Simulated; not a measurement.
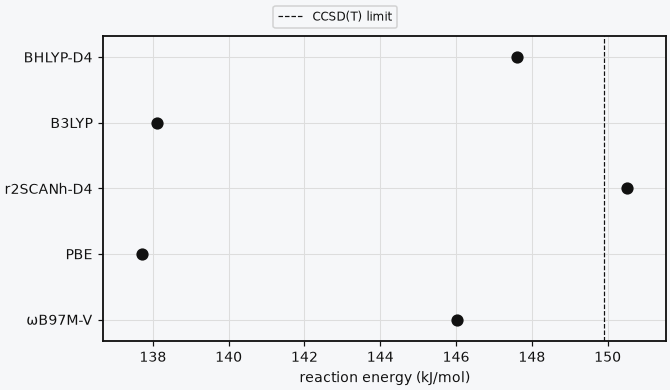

Electronic reaction energy of C₂H₇AlS (C[CH2][AlH][SH]) + CH₇GeNS (NC[S][GeH3]) → C₃H₁₀AlN (C[CH2][AlH][CH2]N) + GeH₄S₂ (S[S][GeH3]) (SMILES in brackets) at several levels (functionals in def2-TZVPP unless a basis is named), isolated molecules at PBE0-D4 triple-zeta geometries, minima by their frequencies, no zero-point or thermal terms. The line is frozen-core CCSD(T) at the basis limit (MP2 extrapolated from triple and quadruple zeta, plus CCSD(T) less MP2 in a smaller set). No dispersion term is added to B3LYP and PBE. The limit lies 4.2 kJ/mol from CCSD(T)/def2-TZVPP, so the line itself is uncertain by a part of that.

Which level comes closest to the line (CCSD(T) limit), and which misses most?

Answer. Closest r2SCANh-D4 (150.5 kJ/mol), against 149.9 kJ/mol; farthest PBE (137.7 kJ/mol).

Give the values.

Answer.
```csv
level,kJ/mol,less CCSD(T) limit
BHLYP-D4,147.6,−2.3
B3LYP,138.1,−11.8
r2SCANh-D4,150.5,0.6
PBE,137.7,−12.2
ωB97M-V,146.0,−3.9
CCSD(T) limit,149.9,0.0
```

Note: no scalar relativity up to krypton; outer-core shells are correlated without core-valence functions, which makes the correlated values less sure; one conformer of each flexible molecule.
